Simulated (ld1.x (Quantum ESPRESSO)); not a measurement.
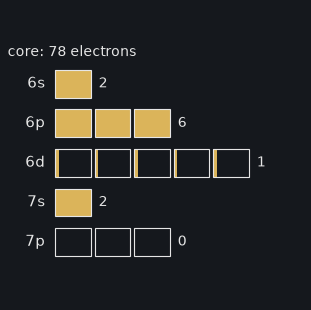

The valence shells of the reference configuration: a box for each of the 2l + 1 orbitals, shaded by the share of the shell that is filled, with the electron count at the right.

## Run report: Ac, pseudopotential generation (part 1 of 2)

- system: actinium (Ac, Z = 89), core [Xe] 4f14 5d10, reference valence 6s2 6p6 6d1 7s2 7p0, valence charge 11.
- method: ultrasoft potential, PBE, scalar-relativistic, made with ld1.x (Quantum ESPRESSO) 7.5

**Input file**
```
 &input
   title='Ac', zed=89., rel=1, dft='PBE', iswitch=3,
   config='[Rn] 5f-2 6d1 7s2 7p0',
   nld=4, rlderiv=3.50, eminld=-5.0, emaxld=5.0, deld=0.02
 /
 &inputp
   pseudotype=3, tm=.true., lloc=-1, rcloc=2.05,
   nlcc=.true., new_core_ps=.true.,
   file_pseudopw='Ac.UPF', file_wfcaegen='ae.wfc', file_wfcncgen='nc.wfc', file_beta='beta', file_chi='chi', file_wfcusgen='us.wfc'
 /
8
6S  1  0   2.00   0.00  2.00  2.20  0.0
7S  2  0   2.00   0.00  2.00  2.20  0.0
6P  2  1   6.00   0.00  2.55  2.65  0.0
7P  3  1   0.00   0.00  2.55  2.65  0.0
6D  3  2   1.00   0.00  2.60  3.20  0.0
6D  3  2   0.00   1.95  2.60  3.20  0.0
5F  4  3  -2.00   0.20  2.82  2.98  0.0
5F  4  3  -2.00   1.00  2.82  2.98  0.0
 &test
   configts(1)='6s2 6p6 6d1 7s2 7p0'
 /
```

**Input of the test run**
```
 &input
   title='Ac', zed=89., rel=1, dft='PBE', iswitch=2,
   config='[Rn] 5f-2 6d1 7s2 7p0'
 /
 &test
   file_pseudo='Ac.UPF', nconf=8,
   configts(1)='6s2 6p6 6d1 7s2 7p0',
   configts(2)='6s2 6p6 6d1 7s1 7p0',
   configts(3)='6s2 6p6 6d1 7s0 7p0',
   configts(4)='6s2 6p6 6d0 7s0 7p0',
   configts(5)='6s2 6p6 6d1.5 7s1.5 7p0',
   configts(6)='6s2 6p5 6d1 7s2 7p0',
   configts(7)='6s2 6p6 6d1 7s1 7p1',
   configts(8)='6s1 6p6 6d1 7s2 7p0'
 /
```

Run as:
```bash
ld1.x < Ac.in > Ac.out
```

**Output**
```
     Program LD1 v.7.5
     --------------------------- All-electron run ----------------------------

     Ac
     scalar relativistic calculation

     atomic number is 89.00
     dft =PBE   lsd =0 sic =0 latt =0  beta=0.20 tr2=1.0E-14
     Exchange-correlation= PBE
                           (   1   4   3   4   0   0   0)
     mesh =1289 r(mesh) = 100.62127 a.u. xmin = -7.00 dx = 0.01250
     1 Ry =  13.60569312 eV, c = 137.03599908

     n l     nl                  e(Ry)          e(Ha)          e(eV)
     1 0     1S 1( 2.00)     -7873.5173     -3936.7586   -107124.6601
     2 0     2S 1( 2.00)     -1453.4931      -726.7466    -19775.7817
     2 1     2P 1( 6.00)     -1219.9261      -609.9631    -16597.9405
     3 0     3S 1( 2.00)      -362.4540      -181.2270     -4931.4373
     3 1     3P 1( 6.00)      -297.0770      -148.5385     -4041.9378
     4 0     4S 1( 2.00)       -90.0625       -45.0313     -1225.3629
     4 1     4P 1( 6.00)       -68.6904       -34.3452      -934.5801
     3 2     3D 1(10.00)      -237.6221      -118.8111     -3233.0140
     5 0     5S 1( 2.00)       -19.3143        -9.6571      -262.7838
     5 1     5P 1( 6.00)       -12.8720        -6.4360      -175.1327
     4 2     4D 1(10.00)       -46.2487       -23.1244      -629.2460
     6 0     6S 1( 2.00)        -2.9832        -1.4916       -40.5879
     5 2     5D 1(10.00)        -5.8894        -2.9447       -80.1288
     4 3     4F 1(14.00)       -22.1056       -11.0528      -300.7615
     6 1     6P 1( 6.00)        -1.4789        -0.7394       -20.1211
     6 2     6D 1( 1.00)        -0.1655        -0.0828        -2.2521
     7 0     7S 1( 2.00)        -0.2899        -0.1450        -3.9448
     7 1     7P 1( 0.00)        -0.0870        -0.0435        -1.1843

     final scf error:  8.0E-15 reached in  30 iterations

     Etot =  -51407.762214 Ry,  -25703.881107 Ha, -699438.236826 eV

     Ekin =   59735.427838 Ry,   29867.713919 Ha,  812741.899737 eV
     Encl = -129524.662602 Ry,  -64762.331301 Ha,-1762272.811219 eV
     Eh   =   19271.067127 Ry,    9635.533563 Ha,  262196.225477 eV
     Exc  =    -889.594577 Ry,    -444.797289 Ha,  -12103.550820 eV

     normalization and overlap integrals

     s(1S/1S) =  1.000000  <r> =   0.0143  <r2> =    0.0003  r(max) =   0.0086
     s(2S/2S) =  1.000000  <r> =   0.0602  <r2> =    0.0043  r(max) =   0.0510
     s(2P/2P) =  1.000000  <r> =   0.0556  <r2> =    0.0038  r(max) =   0.0428
     s(3S/3S) =  1.000000  <r> =   0.1552  <r2> =    0.0276  r(max) =   0.1439
     s(3P/3P) =  1.000000  <r> =   0.1588  <r2> =    0.0293  r(max) =   0.1457
     s(4S/4S) =  1.000000  <r> =   0.3376  <r2> =    0.1286  r(max) =   0.3203
     s(4P/4P) =  1.000000  <r> =   0.3625  <r2> =    0.1492  r(max) =   0.3409
     s(3D/3D) =  1.000000  <r> =   0.1442  <r2> =    0.0243  r(max) =   0.1193
     s(5S/5S) =  1.000000  <r> =   0.7140  <r2> =    0.5696  r(max) =   0.6780
     s(5P/5P) =  1.000000  <r> =   0.8047  <r2> =    0.7266  r(max) =   0.7493
     s(4D/4D) =  1.000000  <r> =   0.3773  <r2> =    0.1639  r(max) =   0.3452
     s(6S/6S) =  1.000000  <r> =   1.5994  <r2> =    2.8576  r(max) =   1.4533
     s(5D/5D) =  1.000000  <r> =   0.9607  <r2> =    1.0495  r(max) =   0.8597
     s(4F/4F) =  1.000000  <r> =   0.3787  <r2> =    0.1688  r(max) =   0.3009
     s(6P/6P) =  1.000000  <r> =   1.9756  <r2> =    4.3956  r(max) =   1.7531
     s(6D/6D) =  1.000000  <r> =   3.5567  <r2> =   15.1206  r(max) =   2.6482
     s(7S/7S) =  1.000000  <r> =   4.3386  <r2> =   21.2421  r(max) =   3.7579
     s(7P/7P) =  1.000000  <r> =   6.3304  <r2> =   45.8454  r(max) =   5.2011

     ------------------------ End of All-electron run ------------------------

     --------------------- Generating US pseudopotential ---------------------

      Generating local potential from pseudized AE potential:
      Matching radius rcloc =   2.0500

      Local pseudo, rcloc= 2.037 Estimated cut-off energy=     6.03 Ry

      Computing core charge for nlcc:

       r > 1.30 : true rho core
      Core charge pseudized with two Bessel functions
      Integrated core pseudo-charge :  24.31

      Wfc   6S  rcut= 1.986  Using Troullier-Martins method
      Wfc-us  6S rcutus= 2.195  Estimated cut-off energy=    11.07 Ry

      Wfc   7S  rcut= 1.986  Using Troullier-Martins method
      Wfc-us  7S rcutus= 2.195  Estimated cut-off energy=    20.78 Ry

      Wfc   6P  rcut= 2.551  Using Troullier-Martins method
      Wfc-us  6P rcutus= 2.681  Estimated cut-off energy=    11.64 Ry

      Wfc   7P  rcut= 2.551  Using Troullier-Martins method
      Wfc-us  7P rcutus= 2.681  Estimated cut-off energy=    19.95 Ry

      Wfc   6D  rcut= 2.615  Using Troullier-Martins method
      Wfc-us  6D rcutus= 3.194  Estimated cut-off energy=    11.08 Ry

      Wfc   6D  rcut= 2.615  Using Troullier-Martins method
      Wfc-us  6D rcutus= 3.194  Estimated cut-off energy=    20.60 Ry

      Wfc   5F  rcut= 2.819  Using Troullier-Martins method
      Wfc-us  5F rcutus= 2.963  Estimated cut-off energy=    21.72 Ry

      Wfc   5F  rcut= 2.819  Using Troullier-Martins method
      Wfc-us  5F rcutus= 2.963  Estimated cut-off energy=    15.71 Ry

     ------------------- End of pseudopotential generation -------------------

     --------------------------- All-electron run ----------------------------

     Ac
     scalar relativistic calculation

     atomic number is 89.00
     dft =PBE   lsd =0 sic =0 latt =0  beta=0.20 tr2=1.0E-14
     Exchange-correlation= PBE
                           (   1   4   3   4   0   0   0)
     mesh =1289 r(mesh) = 100.62127 a.u. xmin = -7.00 dx = 0.01250
     1 Ry =  13.60569312 eV, c = 137.03599908

     n l     nl                  e(Ry)          e(Ha)          e(eV)
     1 0     1S 1( 2.00)     -7873.5173     -3936.7586   -107124.6601
     2 0     2S 1( 2.00)     -1453.4931      -726.7466    -19775.7817
     2 1     2P 1( 6.00)     -1219.9261      -609.9631    -16597.9405
     3 0     3S 1( 2.00)      -362.4540      -181.2270     -4931.4373
     3 1     3P 1( 6.00)      -297.0770      -148.5385     -4041.9378
     4 0     4S 1( 2.00)       -90.0625       -45.0313     -1225.3629
     4 1     4P 1( 6.00)       -68.6904       -34.3452      -934.5801
     3 2     3D 1(10.00)      -237.6221      -118.8111     -3233.0140
     5 0     5S 1( 2.00)       -19.3143        -9.6571      -262.7838
     5 1     5P 1( 6.00)       -12.8720        -6.4360      -175.1327
     4 2     4D 1(10.00)       -46.2487       -23.1244      -629.2460
     6 0     6S 1( 2.00)        -2.9832        -1.4916       -40.5879
     5 2     5D 1(10.00)        -5.8894        -2.9447       -80.1288
     4 3     4F 1(14.00)       -22.1056       -11.0528      -300.7615
     6 1     6P 1( 6.00)        -1.4789        -0.7394       -20.1211
     6 2     6D 1( 1.00)        -0.1655        -0.0828        -2.2521
     7 0     7S 1( 2.00)        -0.2899        -0.1450        -3.9448
     7 1     7P 1( 0.00)        -0.0870        -0.0435        -1.1843

     final scf error:  8.0E-15 reached in  30 iterations

     Etot =  -51407.762214 Ry,  -25703.881107 Ha, -699438.236826 eV

     Ekin =   59735.427838 Ry,   29867.713919 Ha,  812741.899737 eV
     Encl = -129524.662602 Ry,  -64762.331301 Ha,-1762272.811219 eV
     Eh   =   19271.067127 Ry,    9635.533563 Ha,  262196.225477 eV
     Exc  =    -889.594577 Ry,    -444.797289 Ha,  -12103.550820 eV

     normalization and overlap integrals

     s(1S/1S) =  1.000000  <r> =   0.0143  <r2> =    0.0003  r(max) =   0.0086
     s(2S/2S) =  1.000000  <r> =   0.0602  <r2> =    0.0043  r(max) =   0.0510
     s(2P/2P) =  1.000000  <r> =   0.0556  <r2> =    0.0038  r(max) =   0.0428
     s(3S/3S) =  1.000000  <r> =   0.1552  <r2> =    0.0276  r(max) =   0.1439
     s(3P/3P) =  1.000000  <r> =   0.1588  <r2> =    0.0293  r(max) =   0.1457
     s(4S/4S) =  1.000000  <r> =   0.3376  <r2> =    0.1286  r(max) =   0.3203
     s(4P/4P) =  1.000000  <r> =   0.3625  <r2> =    0.1492  r(max) =   0.3409
     s(3D/3D) =  1.000000  <r> =   0.1442  <r2> =    0.0243  r(max) =   0.1193
     s(5S/5S) =  1.000000  <r> =   0.7140  <r2> =    0.5696  r(max) =   0.6780
     s(5P/5P) =  1.000000  <r> =   0.8047  <r2> =    0.7266  r(max) =   0.7493
     s(4D/4D) =  1.000000  <r> =   0.3773  <r2> =    0.1639  r(max) =   0.3452
     s(6S/6S) =  1.000000  <r> =   1.5994  <r2> =    2.8576  r(max) =   1.4533
     s(5D/5D) =  1.000000  <r> =   0.9607  <r2> =    1.0495  r(max) =   0.8597
     s(4F/4F) =  1.000000  <r> =   0.3787  <r2> =    0.1688  r(max) =   0.3009
     s(6P/6P) =  1.000000  <r> =   1.9756  <r2> =    4.3956  r(max) =   1.7531
     s(6D/6D) =  1.000000  <r> =   3.5567  <r2> =   15.1206  r(max) =   2.6482
     s(7S/7S) =  1.000000  <r> =   4.3386  <r2> =   21.2421  r(max) =   3.7579
     s(7P/7P) =  1.000000  <r> =   6.3304  <r2> =   45.8454  r(max) =   5.2011

     ------------------------ End of All-electron run ------------------------

     Computing logarithmic derivative in   3.50831
     Computing logarithmic derivative in   3.50831
     Computing the partial wave expansion
     R is outside the sphere for l=    0 j= 0.00
     R is outside the sphere for l=    0 j= 0.00
     R is outside the sphere for l=    1 j= 0.00
     R is outside the sphere for l=    1 j= 0.00
     R is outside the sphere for l=    2 j= 0.00
     R is outside the sphere for l=    2 j= 0.00
     R is outside the sphere for l=    3 j= 0.00
     R is outside the sphere for l=    3 j= 0.00

     ---------------------- Testing the pseudopotential ----------------------

     Ac
     scalar relativistic calculation

     atomic number is 89.00   valence charge is 11.00
     dft =PBE   lsd =0 sic =0 latt =0  beta=0.20 tr2=1.0E-14
     mesh =1289 r(mesh) = 100.62127 xmin = -7.00 dx = 0.01250

     n l     nl             e AE (Ry)        e PS (Ry)    De AE-PS (Ry)
     1 0     6S   1( 2.00)       -2.98315       -3.04006        0.05691  !
     2 1     6P   1( 6.00)       -1.47887       -1.53487        0.05600  !
     3 2     6D   1( 1.00)       -0.16552       -0.20772        0.04220  !
     2 0     7S   1( 2.00)       -0.28994       -0.25303       -0.03691  !
     3 1     7P   1( 0.00)       -0.08705       -0.08906        0.00201

     eps = 3.8E-15  iter = 26

     Etot =  -51407.762214 Ry,  -25703.881107 Ha, -699438.236826 eV
     Etotps =  -119.805631 Ry,     -59.902815 Ha,   -1630.038647 eV

     Ekin =      18.999421 Ry,       9.499711 Ha,     258.500294 eV
     Encl =    -118.857573 Ry,     -59.428787 Ha,   -1617.139670 eV
     Ehrt =      45.361153 Ry,      22.680577 Ha,     617.169927 eV
     Ecxc =     -70.501584 Ry,     -35.250792 Ha,    -959.222921 eV
     (Ecc =     -60.116036 Ry,     -30.058018 Ha,    -817.920334 eV)
     Epseu=       5.192953 Ry,       2.596476 Ha,      70.653724 eV

     ---------------------- End of pseudopotential test ----------------------
```

**Output of the test run (extracts)**
```
     ---------------------- Testing the pseudopotential ----------------------

     Ac
     scalar relativistic calculation

     atomic number is 89.00   valence charge is 11.00
     dft =PBE   lsd =0 sic =0 latt =0  beta=0.20 tr2=1.0E-14
     mesh =1289 r(mesh) = 100.62127 xmin = -7.00 dx = 0.01250

     n l     nl             e AE (Ry)        e PS (Ry)    De AE-PS (Ry)
     1 0     6S   1( 2.00)       -2.98315       -3.04006        0.05691  !
     2 1     6P   1( 6.00)       -1.47887       -1.53487        0.05600  !
     3 2     6D   1( 1.00)       -0.16552       -0.20772        0.04220  !
     2 0     7S   1( 2.00)       -0.28994       -0.25303       -0.03691  !
     3 1     7P   1( 0.00)       -0.08705       -0.08906        0.00201

     eps = 3.8E-15  iter = 26

     Etot =  -51407.762214 Ry,  -25703.881107 Ha, -699438.236826 eV
     Etotps =  -119.805631 Ry,     -59.902815 Ha,   -1630.038647 eV

     Ekin =      18.999421 Ry,       9.499711 Ha,     258.500294 eV
     Encl =    -118.857573 Ry,     -59.428787 Ha,   -1617.139670 eV
     Ehrt =      45.361153 Ry,      22.680577 Ha,     617.169927 eV
     Ecxc =     -70.501584 Ry,     -35.250792 Ha,    -959.222921 eV
     (Ecc =     -60.116036 Ry,     -30.058018 Ha,    -817.920334 eV)
     Epseu=       5.192953 Ry,       2.596476 Ha,      70.653724 eV

     ---------------------- End of pseudopotential test ----------------------

     ---------------------- Testing the pseudopotential ----------------------

     Ac
     scalar relativistic calculation

     atomic number is 89.00   valence charge is 11.00
     dft =PBE   lsd =0 sic =0 latt =0  beta=0.20 tr2=1.0E-14
     mesh =1289 r(mesh) = 100.62127 xmin = -7.00 dx = 0.01250

     n l     nl             e AE (Ry)        e PS (Ry)    De AE-PS (Ry)
     1 0     6S   1( 2.00)       -3.40813       -3.41928        0.01115  !
     2 1     6P   1( 6.00)       -1.90167       -1.91560        0.01393  !
     3 2     6D   1( 1.00)       -0.54736       -0.56424        0.01688  !
     2 0     7S   1( 1.00)       -0.63738       -0.56362       -0.07376  !
     3 1     7P   1( 0.00)       -0.37786       -0.35646       -0.02140  !

     eps = 3.5E-15  iter = 24

     Etot =  -51407.302175 Ry,  -25703.651087 Ha, -699431.977668 eV
     Etotps =  -119.399285 Ry,     -59.699642 Ha,   -1624.510030 eV
     dEtot_ae =       0.460040 Ry
     dEtot_ps =       0.406346 Ry,   Delta E=       0.053694 Ry

     Ekin =      17.663375 Ry,       8.831687 Ha,     240.322457 eV
     Encl =    -114.730251 Ry,     -57.365125 Ha,   -1560.984586 eV
     Ehrt =      41.410046 Ry,      20.705023 Ha,     563.412374 eV
     Ecxc =     -70.238297 Ry,     -35.119148 Ha,    -955.640714 eV
     (Ecc =     -60.116036 Ry,     -30.058018 Ha,    -817.920334 eV)
     Epseu=       6.495842 Ry,       3.247921 Ha,      88.380438 eV

     ---------------------- End of pseudopotential test ----------------------
```

(Continued in part 2.) Outcome of the run: generated, but the overlap operator is not positive, so unusable; the Bessel test doesn't meet the 6s level; the pseudo-atom misses its reference levels by up to 0.77 eV (6s).

Time and hardware: the calculation behind this took 2.3 s of wall time on one thread (processor not recorded).
